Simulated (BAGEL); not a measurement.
# AlNH6 (Al(NH3)H3) at PBE0/aug-cc-pVDZ (density fitting with qzvpp-jkfit)

What is the energy change on altering one bond length of AlNH6 (Al(NH3)H3) at PBE0/aug-cc-pVDZ (density fitting with qzvpp-jkfit)? 

The results are computed with BAGEL 1.2.2.

4 further runs of the same task are left out: 1 that didn't finish, 3 set aside as unsound or not needed.

**1. The molecule**

AlNH6: 8 atoms, total charge 0, spin state singlet. As SMILES, `[H][Al]([H])([H])<-[NH3]`. The shape comes from GFN2-xTB, which is rough for such elements, and wasn't checked as a minimum.

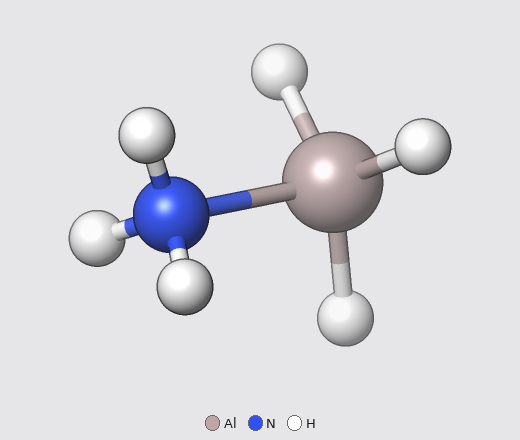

The structure, seen from a chosen angle (aluminium light grey, nitrogen blue, hydrogen white).

**2. The energy at PBE0/aug-cc-pVDZ (density fitting with qzvpp-jkfit)**

The input, calc.json:

```json
{ "bagel" : [

{
  "title" : "molecule",
  "basis" : "aug-cc-pvdz.json",
  "df_basis" : "qzvpp-jkfit",
  "angstrom" : true,
  "geometry" : [
    { "atom" : "Al", "xyz" : [      -0.003210,       0.003300,      -1.081610 ] },
    { "atom" : "N", "xyz" : [       0.001320,      -0.005080,       0.971240 ] },
    { "atom" : "H", "xyz" : [      -0.947740,       0.031660,       1.336200 ] },
    { "atom" : "H", "xyz" : [       0.509990,       0.801710,       1.326690 ] },
    { "atom" : "H", "xyz" : [       0.448970,      -0.846490,       1.328250 ] },
    { "atom" : "H", "xyz" : [       1.552450,      -0.025230,      -1.294610 ] },
    { "atom" : "H", "xyz" : [      -0.753790,       1.367490,      -1.284780 ] },
    { "atom" : "H", "xyz" : [      -0.807980,      -1.327350,      -1.301380 ] }
  ]
},

{
  "title" : "ks",
  "xc_func" : "pbe0",
  "charge" : 0
},

{
  "title" : "print",
  "file" : "orbitals.molden",
  "orbitals" : true
}

]}
```

The basis set aug-cc-pVDZ is read from a file made from the Basis Set Exchange's data (not shown).

The run is started by

```console
$ BAGEL_NUM_THREADS=1 BAGEL calc.json > calc.out
```

The log of the run:

```text
* using 1 threads per process

  ===============================================================
  ===============================================================

  *** Geometry ***

  { "atom" : "Al", "xyz" : [     -0.006066,      0.006236,     -2.043947 ] },
  { "atom" : "N", "xyz" : [      0.002494,     -0.009600,      1.835378 ] },
  { "atom" : "H", "xyz" : [     -1.790969,      0.059829,      2.525052 ] },
  { "atom" : "H", "xyz" : [      0.963741,      1.515012,      2.507081 ] },
  { "atom" : "H", "xyz" : [      0.848430,     -1.599634,      2.510029 ] },
  { "atom" : "H", "xyz" : [      2.933705,     -0.047678,     -2.446458 ] },
  { "atom" : "H", "xyz" : [     -1.424457,      2.584182,     -2.427882 ] },
  { "atom" : "H", "xyz" : [     -1.526861,     -2.508328,     -2.459252 ] },

  Number of auxiliary basis functions:      313

  Since a DF basis is specified, we compute 2- and 3-index integrals:
    o Being stored without compression. Storage requirement is 0.027 GB

  Number of basis functions:      104
  Number of electrons      :       26

    * METHOD: MOLECULE                             0.13

  *** Kohn-Sham DFT ***

    * Removing 12878 points whose weight is below 1.00e-10
    * Grid points: 106370

  === Nuclear Repulsion ===
    62.5849488281

       - DIIS with orbital gradients will be used.

  === KS iteration (pbe0 / aug-cc-pvdz.json) ===
      0       -286.16648831          0.06795448           0.38
      1       -282.57088313          0.15748394           0.38
      2       -281.02229438          0.11047026           0.37
      3       -282.58270786          0.13786776           0.36
      4       -300.45059978          0.02048586           0.33
      5       -300.57823296          0.00954539           0.34
      6       -300.58915903          0.00820332           0.34
      7       -300.60427747          0.00447286           0.35
      8       -300.61172176          0.00073837           0.35
      9       -300.61192754          0.00017065           0.35
     10       -300.61193850          0.00000920           0.38
     11       -300.61193854          0.00000075           0.36
     12       -300.61193854          0.00000021           0.38
     13       -300.61193854          0.00000003           0.35
     14       -300.61193854          0.00000001           0.35
    * SCF iteration converged.

    * Permanent dipole moment:
           (   -0.004920,     0.007521,    -2.001287) a.u.

    * METHOD: KS                                   6.04

    * METHOD: PRINT                                0.03

  ===============================================================
```

Run time: 6.6 s. Hardware: 1 thread of Arm Neoverse V1, shared host; peak memory 0.49 GiB.

**3. The distorted shape**

The input, dft.json:

```json
{ "bagel" : [

{
  "title" : "molecule",
  "basis" : "aug-cc-pvdz.json",
  "df_basis" : "qzvpp-jkfit",
  "angstrom" : "true",
  "geometry" : [
    { "atom" : "Al", "xyz" : [      -0.008646,       0.013356,      -3.545011 ] },
    { "atom" : "N", "xyz" : [       0.001320,      -0.005080,       0.971240 ] },
    { "atom" : "H", "xyz" : [      -0.947740,       0.031660,       1.336200 ] },
    { "atom" : "H", "xyz" : [       0.509990,       0.801710,       1.326690 ] },
    { "atom" : "H", "xyz" : [       0.448970,      -0.846490,       1.328250 ] },
    { "atom" : "H", "xyz" : [       1.547014,      -0.015174,      -3.758011 ] },
    { "atom" : "H", "xyz" : [      -0.759226,       1.377546,      -3.748181 ] },
    { "atom" : "H", "xyz" : [      -0.813416,      -1.317294,      -3.764781 ] }
  ]
},

{
  "title" : "ks",
  "xc_func" : "pbe0",
  "charge" : 0
},

{
  "title" : "print",
  "file" : "orbitals.molden",
  "orbitals" : "true"
}

]}
```

The basis set aug-cc-pVDZ is read from a file made from the Basis Set Exchange's data (not shown).

The run is started by

```console
$ BAGEL_NUM_THREADS=1 BAGEL dft.json > dft.out
```

The log of the run:

```text
* using 1 threads per process

  ===============================================================
  ===============================================================

  *** Geometry ***

  { "atom" : "Al", "xyz" : [     -0.016339,      0.025239,     -6.699100 ] },
  { "atom" : "N", "xyz" : [      0.002494,     -0.009600,      1.835378 ] },
  { "atom" : "H", "xyz" : [     -1.790969,      0.059829,      2.525052 ] },
  { "atom" : "H", "xyz" : [      0.963741,      1.515012,      2.507081 ] },
  { "atom" : "H", "xyz" : [      0.848430,     -1.599634,      2.510029 ] },
  { "atom" : "H", "xyz" : [      2.923433,     -0.028675,     -7.101612 ] },
  { "atom" : "H", "xyz" : [     -1.434729,      2.603185,     -7.083036 ] },
  { "atom" : "H", "xyz" : [     -1.537133,     -2.489325,     -7.114405 ] },

  Number of auxiliary basis functions:      313

  Since a DF basis is specified, we compute 2- and 3-index integrals:
    o Being stored without compression. Storage requirement is 0.027 GB

  Number of basis functions:      104
  Number of electrons      :       26

    * METHOD: MOLECULE                             0.12

  *** Kohn-Sham DFT ***

    * Removing 10537 points whose weight is below 1.00e-10
    * Grid points: 108711

  === Nuclear Repulsion ===
    43.5453363601

       - DIIS with orbital gradients will be used.

  === KS iteration (pbe0 / aug-cc-pvdz.json) ===
      0       -288.12851289          0.05425452           0.36
      1       -288.50600661          0.15117155           0.35
      2       -278.37668135          0.10108869           0.34
      3       -274.89812554          0.05096691           0.34
      4       -282.30647974          0.08213522           0.35
      5       -283.54320747          0.07813726           0.34
      6       -283.87946406          0.07741479           0.35
      7       -284.62348460          0.07481570           0.34
      8       -288.71527094          0.06109890           0.34
      9       -273.74889723          0.05207035           0.35
     10       -300.02756765          0.03270625           0.36
     11       -289.54492857          0.05559686           0.37
     12       -300.19512929          0.02768055           0.35
     13       -300.18567668          0.02783473           0.35
     14       -289.11691547          0.05829818           0.35
     15       -298.87826059          0.03702118           0.35
     16       -300.50744797          0.01138235           0.33
     17       -300.55540022          0.00530650           0.34
     18       -300.56720292          0.00075698           0.34
     19       -300.56738316          0.00057375           0.34
     20       -300.56753016          0.00002428           0.34
     21       -300.56753047          0.00000790           0.34
     22       -300.56753050          0.00000097           0.33
     23       -300.56753050          0.00000026           0.34
     24       -300.56753050          0.00000002           0.34
     25       -300.56753050          0.00000001           0.35
    * SCF iteration converged.

    * Permanent dipole moment:
           (   -0.003632,     0.002884,    -1.079379) a.u.

    * METHOD: KS                                   9.66

    * METHOD: PRINT                                0.03

  ===============================================================
```

Run time: 10 s. Hardware: 1 thread of Arm Neoverse V1, shared host; peak memory 0.5 GiB.

**4. Results**

At PBE0/aug-cc-pVDZ (density fitting with qzvpp-jkfit):

```
                                                          quantity          value
                                         first shape: total energy  -300.61194 Eh
                                        first shape: dipole moment         5.09 D
                                          first shape: HOMO energy       -7.48 eV
                                          first shape: LUMO energy       -0.93 eV
                                        first shape: HOMO–LUMO gap        6.55 eV
                                     distorted shape: total energy  -300.56753 Eh
                                    distorted shape: dipole moment         2.74 D
                                      distorted shape: HOMO energy       -8.01 eV
                                      distorted shape: LUMO energy       -1.63 eV
                                    distorted shape: HOMO–LUMO gap        6.38 eV
energy change with the Al1–N2 bond stretched from 2.053 to 4.516 Å       1.208 eV
```

What this shows: With the Al1–N2 bond stretched from 2.053 to 4.516 Å the energy rises by 1.21 eV (28 kcal/mol). The first shape isn't relaxed at this level, so the change isn't measured from a minimum.
